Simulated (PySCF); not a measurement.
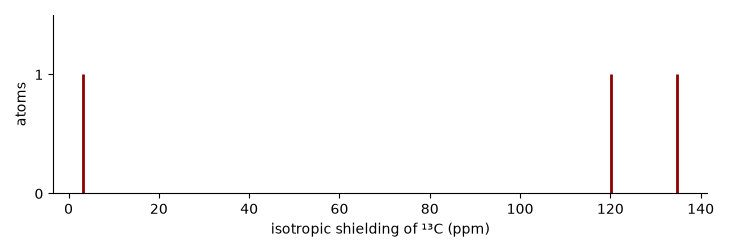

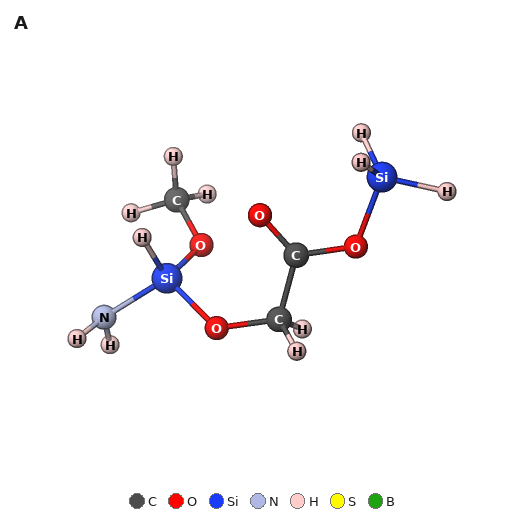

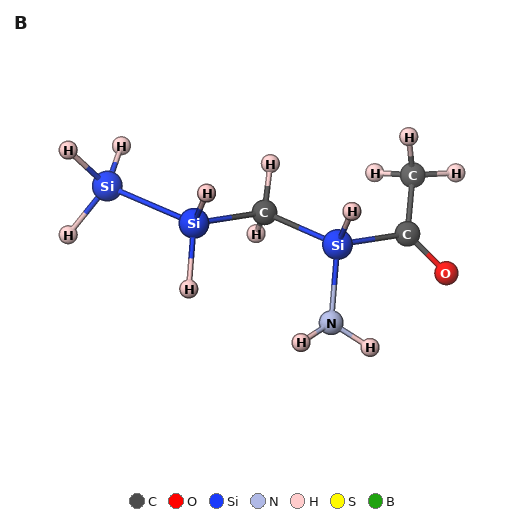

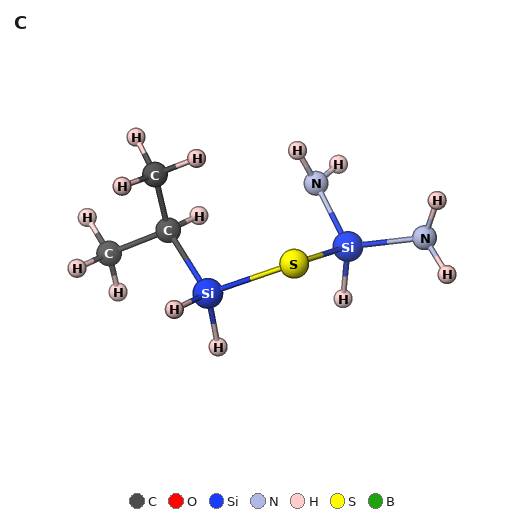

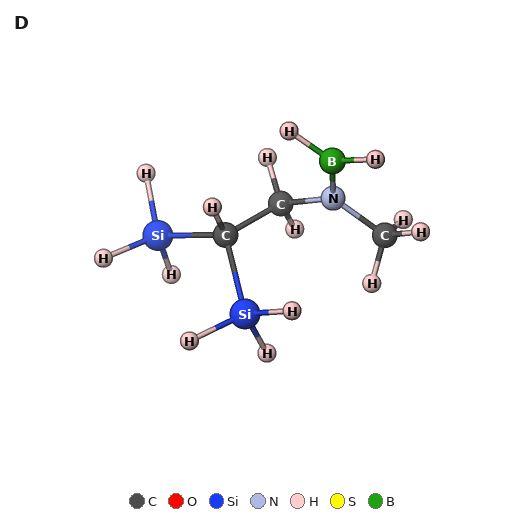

The sticks are computed shieldings of one of the molecules, for one fixed geometry (GFN2-xTB) with near-equal lines merged to their mean. Low shielding means a high chemical shift. Method: GIAO PBE0/pcSseg-1 NMR shielding, non-relativistic, gas phase (PySCF 2.14.0).

Which molecule gives this pattern?

Answer. A, `CO[Si@@H](N)OCC(=O)O[SiH3]`. Its 3 C atoms give lines at 3.2, 120.2, 134.9 ppm.

The geometry is semi-empirical. Around B, Si such bond lengths and angles can be off by a tenth of an ångström or more and by several degrees, and values that hang on the shape move with them.

Run times: 4 timed runs behind this (PBE0/pcSseg-1 NMR shielding; inputs of 21 to 22 atoms) took 2 to 2.5 min of wall time each, on one thread of Intel Xeon at 2.5 GHz. The hosts were shared with other jobs, which can slow a run.
